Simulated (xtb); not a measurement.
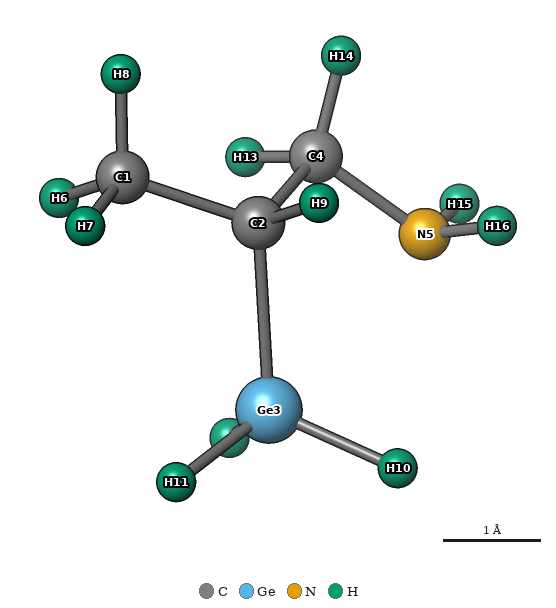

*The structure (ball-and-stick view, seen at a tilt; atoms are numbered from 1 in the order of the input). Sticks mark near contacts.*

**Frequency calculation, with input and output: C₃H₁₁GeN (part 1 of 2)**

- system: C₃H₁₁GeN
- method: GFN2-xTB (xtb 6.7.1)

The geometry was optimised with GFN2-xTB.

Output
```
* xtb version 6.7.1
   ID    Z sym.   atoms
    1    6 c      1, 2, 4
    2   32 ge     3
    3    7 n      5
    4    1 h      6-16

           -------------------------------------------------
          |                Calculation Setup                |
           -------------------------------------------------

          program call               : xtb mol.coord -I xcontrol --hess
          coordinate file            : mol.coord
          omp threads                :                     1

           -------------------------------------------------
          |                 G F N 2 - x T B                 |
           -------------------------------------------------

      * Hamiltonian:
        H0-scaling (s, p, d)           1.850000    2.230000    2.230000
        zeta-weighting                 0.500000
      * Dispersion:
        s8                             2.700000
        a1                             0.520000
        a2                             5.000000
        s9                             5.000000
      * Repulsion:
        kExp                           1.500000    1.000000
        rExp                           1.000000
      * Coulomb:
        alpha                          2.000000
        third order                    shell-resolved
        anisotropic                    true
        a3                             3.000000
        a5                             4.000000
        cn-shift                       1.200000
        cn-exp                         4.000000
        max-rad                        5.000000

          ...................................................
          :                      SETUP                      :
          :.................................................:
          :  # basis functions                  37          :
          :  # atomic orbitals                  36          :
          :  # shells                           22          :
          :  # electrons                        32          :
          :  max. iterations                   250          :
          :  Hamiltonian                  GFN2-xTB          :
          :  restarted?                      false          :
          :  GBSA solvation                  false          :
          :  PC potential                    false          :
          :  electronic temp.          300.0000000     K    :
          :  accuracy                    1.0000000          :
          :  -> integral cutoff          0.2500000E+02      :
          :  -> integral neglect         0.1000000E-07      :
          :  -> SCF convergence          0.1000000E-05 Eh   :
          :  -> wf. convergence          0.1000000E-03 e    :
          :  Broyden damping             0.4000000          :
          :  net charge                          0          :
          :  unpaired electrons                  0          :
          ...................................................

 iter      E             dE          RMSdq      gap      omega  full diag
   1    -16.9378189 -0.169378E+02  0.416E+00    5.44       0.0  T
   2    -16.9808133 -0.429944E-01  0.643E+00    8.26       1.0  T
   3    -17.0328692 -0.520558E-01  0.481E+00    7.91       1.0  T
   4    -17.0314178  0.145142E-02  0.283E+00    8.10       1.0  T
   5    -17.0552911 -0.238734E-01  0.285E-01    7.69       1.0  T
   6    -17.0555001 -0.208989E-03  0.562E-02    7.64       1.0  T
   7    -17.0555034 -0.326026E-05  0.135E-02    7.63       1.9  T
   8    -17.0555037 -0.352734E-06  0.699E-03    7.63       3.6  T
   9    -17.0555039 -0.128374E-06  0.222E-03    7.64      11.3  T
  10    -17.0555039 -0.384073E-08  0.451E-04    7.64      55.4  T
  11    -17.0555039 -0.411230E-09  0.113E-04    7.64     221.6  T

   *** convergence criteria satisfied after 11 iterations ***

         #    Occupation            Energy/Eh            Energy/eV
      -------------------------------------------------------------
         1        2.0000           -0.6366145             -17.3232
       ...           ...                  ...                  ...
        10        2.0000           -0.4623945             -12.5824
        11        2.0000           -0.4502075             -12.2508
        12        2.0000           -0.4351548             -11.8412
        13        2.0000           -0.4191638             -11.4060
        14        2.0000           -0.4175846             -11.3631
        15        2.0000           -0.3936918             -10.7129
        16        2.0000           -0.3839312             -10.4473 (HOMO)
        17                         -0.1033431              -2.8121 (LUMO)
        18                         -0.0830014              -2.2586
        19                         -0.0614057              -1.6709
        20                          0.0220131               0.5990
        21                          0.0283867               0.7724
       ...                                ...                  ...
        36                          1.3369805              36.3811
      -------------------------------------------------------------
                  HL-Gap            0.2805880 Eh            7.6352 eV
             Fermi-level           -0.2436372 Eh           -6.6297 eV

 SCC (total)                   0 d,  0 h,  0 min,  0.020 sec
 SCC setup                      ...        0 min,  0.000 sec (  0.939%)
 Dispersion                     ...        0 min,  0.000 sec (  0.691%)
 classical contributions        ...        0 min,  0.000 sec (  0.229%)
 integral evaluation            ...        0 min,  0.002 sec ( 12.631%)
 iterations                     ...        0 min,  0.009 sec ( 47.988%)
 molecular gradient             ...        0 min,  0.007 sec ( 35.926%)
 printout                       ...        0 min,  0.000 sec (  1.447%)

         :::::::::::::::::::::::::::::::::::::::::::::::::::::
         ::                     SUMMARY                     ::
         :::::::::::::::::::::::::::::::::::::::::::::::::::::
         :: total energy             -16.855513841162 Eh    ::
         :: gradient norm              0.000062968887 Eh/a0 ::
         :: HOMO-LUMO gap              7.635188566871 eV    ::
         ::.................................................::
         :: SCC energy               -17.055475738908 Eh    ::
         :: -> isotropic ES            0.008438635192 Eh    ::
         :: -> anisotropic ES          0.005418314943 Eh    ::
         :: -> anisotropic XC          0.011638836382 Eh    ::
         :: -> dispersion             -0.009933880587 Eh    ::
         :: repulsion energy           0.199961897747 Eh    ::
         :: add. restraining           0.000000000000 Eh    ::
         :: total charge               0.000000000000 e     ::
         :::::::::::::::::::::::::::::::::::::::::::::::::::::

           -------------------------------------------------
          |                Numerical Hessian                |
           -------------------------------------------------
step length          :   0.00500
SCC accuracy         : 100.00000
Hessian scale factor :   1.00000
frozen atoms in %    :   0.00000    0
RMS gradient         :   0.00006
estimated CPU  time      0.02 min

writing file <hessian>.

 projected vibrational frequencies (cm⁻¹)
eigval :       -0.00    -0.00     0.00     0.00     0.00     0.00
eigval :      129.34   161.55   202.11   217.79   231.77   311.76
eigval :      365.18   430.04   500.57   548.74   582.02   749.88
eigval :      847.90   883.26   902.23   922.55   993.97  1032.09
eigval :     1046.34  1091.34  1127.67  1178.20  1239.13  1270.77
eigval :     1304.33  1356.28  1413.11  1493.94  1497.34  1503.57
eigval :     1555.41  1936.28  2049.67  2103.35  2838.02  2906.89
eigval :     2955.79  2993.43  3008.79  3013.42  3368.63  3397.23
           -------------------------------------------------
          |                Property Printout                |
           -------------------------------------------------

    * Orbital Energies and Occupations

         #    Occupation            Energy/Eh            Energy/eV
      -------------------------------------------------------------
         1        2.0000           -0.6366135             -17.3231
       ...           ...                  ...                  ...
         4        2.0000           -0.5822013             -15.8425
         5        2.0000           -0.5551215             -15.1056
         6        2.0000           -0.5243551             -14.2684
         7        2.0000           -0.5201245             -14.1533
         8        2.0000           -0.5050731             -13.7437
         9        2.0000           -0.4806063             -13.0780
        10        2.0000           -0.4623938             -12.5824
        11        2.0000           -0.4502070             -12.2508
        12        2.0000           -0.4351544             -11.8412
        13        2.0000           -0.4191640             -11.4060
        14        2.0000           -0.4175848             -11.3631
        15        2.0000           -0.3936916             -10.7129
        16        2.0000           -0.3839302             -10.4473 (HOMO)
        17                         -0.1033431              -2.8121 (LUMO)
        18                         -0.0830014              -2.2586
        19                         -0.0614054              -1.6709
        20                          0.0220138               0.5990
        21                          0.0283869               0.7724
        22                          0.0473628               1.2888
        23                          0.0822663               2.2386
        24                          0.1217152               3.3120
        25                          0.1273182               3.4645
        26                          0.1549149               4.2155
        27                          0.1776327               4.8336
       ...                                ...                  ...
        36                          1.3369805              36.3811
      -------------------------------------------------------------
                  HL-Gap            0.2805871 Eh            7.6352 eV
             Fermi-level           -0.2436366 Eh           -6.6297 eV

     #   Z          covCN         q      C6AA      α(0)
     1   6 c        3.766    -0.097    22.399     6.745
     2   6 c        3.764    -0.060    21.688     6.638
     3  32 ge       3.830     0.093   169.793    23.385
     4   6 c        3.792     0.022    20.218     6.403
     5   7 n        2.692    -0.303    27.806     7.832
     6   1 h        0.925     0.032     2.562     2.503
     7   1 h        0.925     0.037     2.492     2.469
     8   1 h        0.924     0.024     2.670     2.555
     9   1 h        0.924     0.013     2.839     2.635
    10   1 h        0.939    -0.018     3.393     2.880
    11   1 h        0.936    -0.040     3.849     3.067
    12   1 h        0.940    -0.017     3.364     2.868
    13   1 h        0.924     0.028     2.614     2.528
    14   1 h        0.923    -0.004     3.122     2.763
    15   1 h        0.860     0.143     1.447     1.884
    16   1 h        0.860     0.146     1.426     1.871

 Mol. C6AA /au·bohr⁶  :       2489.405697
 Mol. C8AA /au·bohr⁸  :      81396.602944
 Mol. α(0) /au        :         79.026445

Wiberg/Mayer (AO) data.
largest (>0.10) Wiberg bond orders for each atom

 ---------------------------------------------------------------------------
     #   Z sym  total        # sym  WBO       # sym  WBO       # sym  WBO
 ---------------------------------------------------------------------------
     1   6 c    3.997 --     2 c    1.023     6 h    0.986     8 h    0.984
                             7 h    0.984
     2   6 c    3.987 --     1 c    1.023     4 c    1.013     9 h    0.970
                             3 ge   0.824
     3  32 ge   3.582 --    12 h    0.865    10 h    0.861    11 h    0.861
                             2 c    0.824     5 n    0.157
     4   6 c    3.982 --     5 n    1.020     2 c    1.013    13 h    0.980
                            14 h    0.971
Molecule has no symmetry elements
It seems to be the C1 point group
     5   7 n    3.149 --     4 c    1.020    16 h    0.966    15 h    0.965
                             3 ge   0.157
     6   1 h    0.999 --     1 c    0.986
     7   1 h    0.998 --     1 c    0.984
     8   1 h    0.999 --     1 c    0.984
     9   1 h    1.000 --     2 c    0.970
    10   1 h    1.000 --     3 ge   0.861
    11   1 h    0.998 --     3 ge   0.861
    12   1 h    1.000 --     3 ge   0.865
    13   1 h    0.999 --     4 c    0.980
    14   1 h    1.000 --     4 c    0.971
    15   1 h    0.979 --     5 n    0.965
    16   1 h    0.979 --     5 n    0.966
 ---------------------------------------------------------------------------
```

The xtb run behind this (16 atoms in its input) took 1.5 s of wall time on one thread of Intel Xeon at 2.5 GHz (Skylake/Cascade Lake). Command: `xtb mol.coord -I xcontrol --hess > mol.out`. The host was shared, so the time is rough.
